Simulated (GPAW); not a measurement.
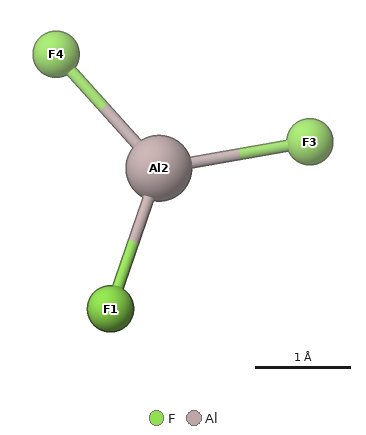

The input geometry (ball-and-stick view, seen at a tilt; atoms are numbered from 1 in the order of the input). Sticks mark near contacts. Bond lengths as drawn: Al–F 1.63 Å.

Calculation of the molecule and its ions, with input and output: AlF3

AlF3, SMILES [F][Al]([F])[F], computed with PBE/real-space grid, scalar-relativistic datasets (GPAW 26.7.0).

The geometry comes from this level: GFN2-xTB.

## Input file (run.py)
```python
from ase import Atoms
from gpaw import GPAW

mol = Atoms(['F', 'Al', 'F', 'F'],
    positions=[[  0.853170,  -0.739720,   1.177410],
               [ -0.000070,   0.000080,   0.000090],
               [ -1.455060,  -0.588140,  -0.445350],
               [  0.601960,   1.327780,  -0.732160]])
mol.center(vacuum=4.5)

energies = {}
for name, charge, unpaired in [('neutral', 0, 0), ('oxidised', 1, 1)]:
    mol.set_initial_magnetic_moments([unpaired / len(mol)] * len(mol))
    dft = GPAW(mode='fd',
               h=0.25,
               xc='PBE',
               charge=charge,
               occupations={'name': 'fermi-dirac', 'width': 0.0, 'fixmagmom': unpaired > 0},
               maxiter=100,
               symmetry='off',
               txt='-')
    mol.calc = dft
    energies[name] = mol.get_potential_energy()
    print(f'{name:10} {energies[name]:12.5f} eV')

ip = energies['oxidised'] - energies['neutral']
print(f'Vertical IP: {ip:.3f} eV')
```

Hardware: 1 thread of Arm Neoverse V1, 24 GiB of memory available, shared host.

Run as:
```bash
python run.py > run.log
```

## What the program printed
```
__  _  _
 | _ |_)|_||  |
 |__||  | ||/\| - 26.7.0

units:  Angstrom and eV
cores:  1
OpenMP: False

Versions:
  Python: 3.12.14
  ASE:    3.29.0
  Numpy:  2.5.5
  Scipy:  1.18.1
  Libxc:  7.0.0

        _gpaw.cpython-312-aarch64-linux-gnu.so

Input parameters:
  mode=FD(),
  charge=0.0,
  h=0.25,
  maxiter=100,
  occupations=Occupations(name='fermi-dirac', width=0.0, fixmagmom=False),
  symmetry=Symmetry(point_group=False, time_reversal=False),
  xc=XC(name='PBE')

Diagonalizing LCAO Hamiltonian
Converting LCAO to fd mode
        .---------------------------.
       /|                           |
      / |                           |
     /  |                           |
    /   |                           |
   /    |                           |
  /     |                           |
 *      |                           |
 |      |                           |
 |      |                           |
 |      |          AlF              |
 |      |      F                    |
 |      |                           |
 |      .---------------------------.
 |     /                           /
 |    /                           /
 |   /                           /
 |  /                           /
 | /                           /
 |/                           /
 *---------------------------*

Atoms  # Å, Bohr magnetons
|   | symbol |        x |        y |        z |    initial magnetic moments |
|---|--------|----------|----------|----------|-----------------------------|
| 0 |      F | 6.808230 | 4.500000 | 6.409570 | ( 0.0000,  0.0000,  0.0000) |
| 1 |     Al | 5.954990 | 5.239800 | 5.232250 | ( 0.0000,  0.0000,  0.0000) |
| 2 |      F | 4.500000 | 4.651580 | 4.786810 | ( 0.0000,  0.0000,  0.0000) |
| 3 |      F | 6.557020 | 6.567500 | 4.500000 | ( 0.0000,  0.0000,  0.0000) |

Unit cell  # Å
| periodic |         x |         y |         z |   lengths |    angles |
|----------|-----------|-----------|-----------|-----------|-----------|
|       no | 11.308230 |  0.000000 |  0.000000 | 11.308230 | 90.000000 |
|       no |  0.000000 | 11.067500 |  0.000000 | 11.067500 | 90.000000 |
|       no |  0.000000 |  0.000000 | 10.909570 | 10.909570 | 90.000000 |

Number of symmetries: 1
Symmetry operations  # r_c * U_cc + t_c -> r_c
|   | kind |            matrix            |
|---|------|------------------------------|
| 0 |  E   |  1, 0, 0,  0, 1, 0,  0, 0, 1 |

BZ-sampling:
  Number of BZ points: 1
  Number of IBZ points: 1

  Monkhorst-Pack size: [1, 1, 1]
  Monkhorst-Pack shift: [0, 0, 0]

K-points  # in reciprocal-cell coordinates
|   |                                coordinates |     weight |
|---|--------------------------------------------|------------|
| 0 | (  0.00000000,   0.00000000,   0.00000000) | 1.00000000 |

Uniform wave function grid shape: (np.int64(43), np.int64(43), np.int64(43))
Spin-components: 1 (collinear spins)
Bands:           16
Projectors:      20
Spin-degeneracy: 2
Datatype:        float64

  Storage: CPU
  Wave functions: 10_176_896 bytes (10_176_896 per core)

Parallelization:
  kpt:    1
  domain: 1
  band:   1

Density:
  Valence electrons: 24.0
  Components: 1
  Grid points: [44 44 44]
  Charge: 0.0  # |e|

Potential:
  Grid points: [44 44 44]

species:
  F:
    name:    Fluorine
    Z:       9.0
    valence: 7
    core:    2
    charge:  0.0  # [|e|]
    file:    F.PBE.gz
    compensation charges:
      type: gauss
      rc: 0.20  # [Å]
      lmax: 2
    cutoffs:
      filter: 1.14  # [Å]
      core: 0.74  # [Å]
    projectors
    | kind |    occ | energy [eV] | rcut [Å] |
    |------|--------|-------------|----------|
    |   2s |  2.000 |     -29.898 |    0.635 |
    |   2p |  5.000 |     -11.110 |    0.635 |
    |    s |        |      -2.687 |    0.635 |
    |    p |        |      16.102 |    0.635 |
    |    d |        |       0.000 |    0.635 |

    Using partial waves for F as LCAO basis

  Al:
    name:    Aluminium
    Z:       13.0
    valence: 3
    core:    10
    charge:  0.0  # [|e|]
    file:    Al.PBE.gz
    compensation charges:
      type: gauss
      rc: 0.34  # [Å]
      lmax: 2
    cutoffs:
      filter: 1.91  # [Å]
      core: 2.36  # [Å]
    projectors
    | kind |    occ | energy [eV] | rcut [Å] |
    |------|--------|-------------|----------|
    |   3s |  2.000 |      -7.753 |    1.085 |
    |   3p |  1.000 |      -2.712 |    1.085 |
    |    s |        |      19.459 |    1.085 |
    |    p |        |      24.499 |    1.085 |
    |    d |        |       0.000 |    1.085 |

    Using partial waves for Al as LCAO basis

Reference energy: -14745.665621  # eV

eigensolver:
  PPCG
  Converge bands: occupied
  niter=2

density mixing:
  MSR1-Mixer
  Pratt-step length: 0.05
  Maximum mixing coefficient: 0.75
  Old densities: 10
  SVD Regularization: 0.005
  Good broyden scale: 1.0
  Trust region scale: 1.0
  Backstep threshold: 4.0
  History deletion threshold: 6.0
  Fourier metric: weight=20.0, sigma=0.015

occupation numbers:
  # Zero width

FastPoissonSolver using
    Stencil: 6*3+1=19 point O(h^6) finite-difference Laplacian
    FFT axes: []
    FST axes: [np.int64(0), np.int64(1), np.int64(2)]

xc functional:
  name: PBE with 2 nearest neighbor stencil
interpolation: tri-quintic # 5. degree polynomial

Initialization done in: 0.655 s

convergence criteria:
- Maximum [total energy] change in last 3 cyles: 0.0005 eV / valence electron
- Maximum integral of absolute [dens]ity change: 0.0001 electrons / valence electron
- Maximum integral of absolute [eigenst]ate change: 4e-08 eV^2 / valence electron
maximum number of iterations: 100

SCF iterations
|iter     |     time |      energy | eigst |  dens |
|---------|----------|-------------|-------|-------|
|iter:   1| 00:00:01 |  -24.254135 | +0.87 |       |
|iter:   2| 00:00:01 |  -23.592107 | -0.29 | -0.84 |
|iter:   3| 00:00:02 |  -21.414711 | +0.40 | -0.90 |
|iter:   4| 00:00:02 |  -21.447837 | -0.92 | -1.39 |
|iter:   5| 00:00:03 |  -21.461213 | -1.63 | -1.66 |
|iter:   6| 00:00:03 |  -21.461163 | -2.53 | -2.48 |
|iter:   7| 00:00:04 |  -21.461272c| -3.34 | -2.86 |
|iter:   8| 00:00:04 |  -21.461288c| -4.13 | -3.30 |
|iter:   9| 00:00:04 |  -21.461290c| -5.04 | -3.85 |
|iter:  10| 00:00:05 |  -21.461289c| -5.64 | -4.23c|
|iter:  11| 00:00:05 |  -21.461289c| -6.54 | -4.86c|
|iter:  12| 00:00:06 |  -21.461289c| -7.18 | -5.08c|
|iter:  13| 00:00:06 |  -21.461289c| -7.55c| -5.50c|

Converged in 13 steps
SCF loop duration: 5.559 s (0.428 s/step)
Energy contributions relative to reference atoms: (reference = -14745.665621)

Energy contributions:
  Kinetic:          38.477086
  Coulomb:         -39.660685
  Zero:              2.654220
  External:          0.000000
  Xc:              -22.931911
  Entropy:           0.000000
  Spinorbit:         0.000000
  ----------------------------
  Free energy:     -21.461289
  Extrapolated:    -21.461289

dipole moment: (0.002204, -0.002929, 0.001011)  # |e|*Ang

Fermi level: -6.024
Eigenvalues  # (at kpt = [0.000, 0.000, 0.000])
| band index |      eig [eV] | occ [0-2] |
|------------|---------------|-----------|
|          0 |       -29.468 |     2.000 |
|        ... |               |           |
|          4 |       -11.283 |     2.000 |
|          5 |       -11.230 |     2.000 |
|          6 |       -10.797 |     2.000 |
|          7 |       -10.468 |     2.000 |
|          8 |       -10.293 |     2.000 |
|          9 |       -10.221 |     2.000 |
|         10 |       -10.065 |     2.000 |
|         11 |        -9.534 |     2.000 |
|         12 |        -2.515 |     0.000 |
|         13 |        -0.968 |     0.000 |
|         14 |         0.616 |     0.000 |
|         15 |         0.645 |     0.000 |

Gap: 7.019 eV
Transition (v -> c):
  (s=0, k=0, n=11, [0.00, 0.00, 0.00]) -> (s=0, k=0, n=12, [0.00, 0.00, 0.00])
No difference between direct/indirect transitions
vacuum-level: 0.000  # V
neutral       -21.46129 eV
  __  _  _
 | _ |_)|_||  |
 |__||  | ||/\| - 26.7.0

units:  Angstrom and eV
cores:  1
OpenMP: False

Versions:
  Python: 3.12.14
  ASE:    3.29.0
  Numpy:  2.5.5
  Scipy:  1.18.1
  Libxc:  7.0.0

        _gpaw.cpython-312-aarch64-linux-gnu.so

Input parameters:
  mode=FD(),
  charge=1,
  h=0.25,
  maxiter=100,
  occupations=Occupations(name='fermi-dirac', width=0.0, fixmagmom=True),
  symmetry=Symmetry(point_group=False, time_reversal=False),
  xc=XC(name='PBE')

timing:  # [seconds]
  Total: 6.230  # ━━━━━━━━━━━━━━━━━━━━━━━━━━━━━━━━━━━━━━━━━━━━━━━━━━━━━━━━━━━
  Init:  0.655  # ━━━━━━
  SCF:   5.559  # ━━━━━━━━━━━━━━━━━━━━━━━━━━━━━━━━━━━━━━━━━━━━━━━━━━━━╸

Max RSS: 297.480  # MiB

Diagonalizing LCAO Hamiltonian
Converting LCAO to fd mode
        .---------------------------.
       /|                           |
      / |                           |
     /  |                           |
    /   |                           |
   /    |                           |
  /     |                           |
 *      |                           |
 |      |                           |
 |      |                           |
 |      |          AlF              |
 |      |      F                    |
 |      |                           |
 |      .---------------------------.
 |     /                           /
 |    /                           /
 |   /                           /
 |  /                           /
 | /                           /
 |/                           /
 *---------------------------*

Atoms  # Å, Bohr magnetons
|   | symbol |        x |        y |        z |    initial magnetic moments |
|---|--------|----------|----------|----------|-----------------------------|
| 0 |      F | 6.808230 | 4.500000 | 6.409570 | ( 0.0000,  0.0000,  0.2500) |
| 1 |     Al | 5.954990 | 5.239800 | 5.232250 | ( 0.0000,  0.0000,  0.2500) |
| 2 |      F | 4.500000 | 4.651580 | 4.786810 | ( 0.0000,  0.0000,  0.2500) |
| 3 |      F | 6.557020 | 6.567500 | 4.500000 | ( 0.0000,  0.0000,  0.2500) |

Unit cell  # Å
| periodic |         x |         y |         z |   lengths |    angles |
|----------|-----------|-----------|-----------|-----------|-----------|
|       no | 11.308230 |  0.000000 |  0.000000 | 11.308230 | 90.000000 |
|       no |  0.000000 | 11.067500 |  0.000000 | 11.067500 | 90.000000 |
|       no |  0.000000 |  0.000000 | 10.909570 | 10.909570 | 90.000000 |

Number of symmetries: 1
Symmetry operations  # r_c * U_cc + t_c -> r_c
|   | kind |            matrix            |
|---|------|------------------------------|
| 0 |  E   |  1, 0, 0,  0, 1, 0,  0, 0, 1 |

BZ-sampling:
  Number of BZ points: 1
  Number of IBZ points: 1

  Monkhorst-Pack size: [1, 1, 1]
  Monkhorst-Pack shift: [0, 0, 0]

K-points  # in reciprocal-cell coordinates
|   |                                coordinates |     weight |
|---|--------------------------------------------|------------|
| 0 | (  0.00000000,   0.00000000,   0.00000000) | 1.00000000 |

Uniform wave function grid shape: (np.int64(43), np.int64(43), np.int64(43))
Spin-components: 2 (collinear spins)
Bands:           16
Projectors:      20
Spin-degeneracy: 1
Datatype:        float64

  Storage: CPU
  Wave functions: 20_353_792 bytes (20_353_792 per core)

Parallelization:
  kpt:    1
  domain: 1
  band:   1

Density:
  Valence electrons: 24.0
  Components: 2
  Grid points: [44 44 44]
  Charge: 1.0  # |e|

Potential:
  Grid points: [44 44 44]

species:
  F:
    name:    Fluorine
    Z:       9.0
    valence: 7
    core:    2
    charge:  0.0  # [|e|]
    file:    F.PBE.gz
    compensation charges:
      type: gauss
      rc: 0.20  # [Å]
      lmax: 2
    cutoffs:
      filter: 1.14  # [Å]
      core: 0.74  # [Å]
    projectors
    | kind |    occ | energy [eV] | rcut [Å] |
    |------|--------|-------------|----------|
    |   2s |  2.000 |     -29.898 |    0.635 |
    |   2p |  5.000 |     -11.110 |    0.635 |
    |    s |        |      -2.687 |    0.635 |
    |    p |        |      16.102 |    0.635 |
    |    d |        |       0.000 |    0.635 |

    Using partial waves for F as LCAO basis

  Al:
    name:    Aluminium
    Z:       13.0
    valence: 3
    core:    10
    charge:  0.0  # [|e|]
    file:    Al.PBE.gz
    compensation charges:
      type: gauss
      rc: 0.34  # [Å]
      lmax: 2
    cutoffs:
      filter: 1.91  # [Å]
      core: 2.36  # [Å]
    projectors
    | kind |    occ | energy [eV] | rcut [Å] |
    |------|--------|-------------|----------|
    |   3s |  2.000 |      -7.753 |    1.085 |
    |   3p |  1.000 |      -2.712 |    1.085 |
    |    s |        |      19.459 |    1.085 |
    |    p |        |      24.499 |    1.085 |
    |    d |        |       0.000 |    1.085 |

    Using partial waves for Al as LCAO basis

Reference energy: -14745.665621  # eV

eigensolver:
  PPCG
  Converge bands: occupied
  niter=2

density mixing:
  MSR1-Mixer
  Pratt-step length: 0.05
  Maximum mixing coefficient: 0.75
  Old densities: 10
  SVD Regularization: 0.005
  Good broyden scale: 1.0
  Trust region scale: 1.0
  Backstep threshold: 4.0
  History deletion threshold: 6.0
  Fourier metric: weight=20.0, sigma=0.015

occupation numbers:
  Fixed magnetic moment: 1.000
  # Zero width

FastPoissonSolver using
    Stencil: 6*3+1=19 point O(h^6) finite-difference Laplacian
    FFT axes: []
    FST axes: [np.int64(0), np.int64(1), np.int64(2)]

xc functional:
  name: PBE with 2 nearest neighbor stencil
interpolation: tri-quintic # 5. degree polynomial

Initialization done in: 0.903 s

convergence criteria:
- Maximum [total energy] change in last 3 cyles: 0.0005 eV / valence electron
- Maximum integral of absolute [dens]ity change: 0.0001 electrons / valence electron
- Maximum integral of absolute [eigenst]ate change: 4e-08 eV^2 / valence electron
maximum number of iterations: 100

SCF iterations
|iter     |     time |      energy | eigst |  dens |  magmom |
|---------|----------|-------------|-------|-------|---------|
|iter:   1| 00:00:08 |  -14.173249 | +0.90 |       |  +0.9881|
|iter:   2| 00:00:08 |  -12.831104 | -0.22 | -0.64 |  +0.9887|
|iter:   3| 00:00:09 |  -11.879860 | +0.58 | -0.69 |  +0.9937|
|iter:   4| 00:00:10 |   -8.977847 | -0.18 | -0.74 |  +0.9948|
|iter:   5| 00:00:11 |   -8.568893 | -0.71 | -0.93 |  +0.9955|
|iter:   6| 00:00:12 |   -9.325838 | -0.33 | -0.89 |  +0.9970|
|iter:   7| 00:00:13 |   -8.200361 | -0.60 | -0.87 |  +0.9969|
|iter:   8| 00:00:14 |   -8.148669 | -1.22 | -1.10 |  +0.9986|
|iter:   9| 00:00:14 |   -8.134683 | -1.84 | -1.26 |  +0.9998|
|iter:  10| 00:00:15 |   -8.099472 | -2.57 | -1.28 |  +0.9999|
|iter:  11| 00:00:16 |   -8.085660 | -2.47 | -1.66 |  +1.0000|
|iter:  12| 00:00:17 |   -8.085720 | -3.32 | -2.05 |  +1.0000|
|iter:  13| 00:00:18 |   -8.085344c| -3.69 | -2.29 |  +1.0000|
|iter:  14| 00:00:19 |   -8.085307c| -4.11 | -2.49 |  +1.0000|
|iter:  15| 00:00:20 |   -8.085246c| -5.11 | -2.72 |  +1.0000|
|iter:  16| 00:00:21 |   -8.085242c| -5.36 | -3.15 |  +1.0000|
|iter:  17| 00:00:22 |   -8.085241c| -6.22 | -3.59 |  +1.0000|
|iter:  18| 00:00:23 |   -8.085241c| -6.96 | -3.81 |  +1.0000|
|iter:  19| 00:00:23 |   -8.085241c| -7.58c| -4.79c|  +1.0000|

Converged in 19 steps
SCF loop duration: 16.254 s (0.855 s/step)
Energy contributions relative to reference atoms: (reference = -14745.665621)

Energy contributions:
  Kinetic:          28.397314
  Coulomb:         -27.078274
  Zero:              2.540672
  External:          0.000000
  Xc:              -11.944953
  Entropy:           0.000000
  Spinorbit:         0.000000
  ----------------------------
  Free energy:      -8.085241
  Extrapolated:     -8.085241

dipole moment: (5.994682, 5.258831, 5.232406)  # |e|*Ang

Total magnetic moment: (0.000000, 0.000000, 1.000000)

Local magnetic moments
|        x |        y |         z |
|----------|----------|-----------|
| 0.000000 | 0.000000 |  0.241879 |  # F    0
| 0.000000 | 0.000000 | -0.019922 |  # Al   1
| 0.000000 | 0.000000 |  0.228995 |  # F    2
| 0.000000 | 0.000000 |  0.249870 |  # F    3

Fermi levels: -13.193, -17.520
Eigenvalues  # (at kpt = [0.000, 0.000, 0.000])
| band index |      eig [eV] | occ [0-1] |      eig [eV] | occ [0-1] |
|------------|---------------|-----------|---------------|-----------|
|          0 |       -37.986 |     1.000 |       -37.417 |     1.000 |
|        ... |               |           |               |           |
|          4 |       -19.513 |     1.000 |       -19.183 |     1.000 |
|          5 |       -19.424 |     1.000 |       -19.012 |     1.000 |
|          6 |       -19.026 |     1.000 |       -18.574 |     1.000 |
|          7 |       -18.829 |     1.000 |       -18.250 |     1.000 |
|          8 |       -18.753 |     1.000 |       -18.080 |     1.000 |
|          9 |       -18.463 |     1.000 |       -17.912 |     1.000 |
|         10 |       -18.440 |     1.000 |       -17.779 |     1.000 |
|         11 |       -18.215 |     1.000 |       -17.260 |     0.000 |
|         12 |        -9.125 |     0.000 |        -9.072 |     0.000 |
|         13 |        -7.357 |     0.000 |        -7.336 |     0.000 |
|         14 |        -4.721 |     0.000 |        -4.595 |     0.000 |
|         15 |        -4.688 |     0.000 |        -4.557 |     0.000 |

Gap: 8.135 eV
Transition (v -> c):
  (s=1, k=0, n=11, [0.00, 0.00, 0.00]) -> (s=0, k=0, n=12, [0.00, 0.00, 0.00])
No difference between direct/indirect transitions
vacuum-level: 0.000  # V
oxidised       -8.08524 eV
Vertical IP: 13.376 eV
```

## Summary

- outcome: converged
- ionisation energy: 13.38 eV
- wall time: 24 s
- peak memory: 0.37 GiB

On so coarse a grid the energy depends on the position of the molecule, which gives spurious forces.
